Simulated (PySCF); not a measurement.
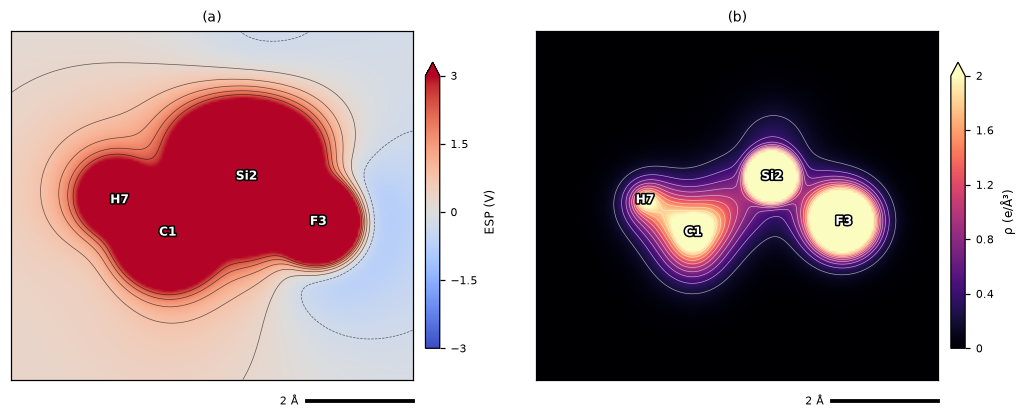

Figure. CH$_{3}$F$_{3}$Si (SMILES C[Si](F)(F)F). (a) electrostatic potential; (b) total electron density on the plane of atoms C1, Si2 and F3.

Geometry: PBE0-D3(BJ)/def2-SVP.

All numbers below come from DFT single point, gas phase, functional wB97X (PySCF).

```tsv
atom	x (Å)	y (Å)	z (Å)
C	0.9957	-0.0557	-0.0673
Si	-0.8290	0.0522	0.0451
F	-1.5521	-0.9027	-1.0223
F	-1.3638	1.5405	-0.2248
F	-1.3652	-0.3764	1.4949
H	1.3372	-1.0758	0.1629
H	1.4679	0.6375	0.6445
H	1.3348	0.2035	-1.0811
```

Read the bonding off the picture.

Answer.
- Atoms in the plane: C, Si, F and H.
- Si–F (1.60 Å): the density is about 1.2 e/Å³ at the midpoint.
- C–Si (1.83 Å): the density is about 1.1 e/Å³ at the midpoint.
- C–H (1.10 Å): the density is about 1.9 e/Å³ at the midpoint.
- Outside the dense part of the molecule the potential is most negative (−0.8 V) near F3.

The PySCF run behind this (8 atoms in its input) needed 18 s on one thread of Arm Neoverse N1, with a peak memory of 0.64 GiB. The host was shared with other jobs.
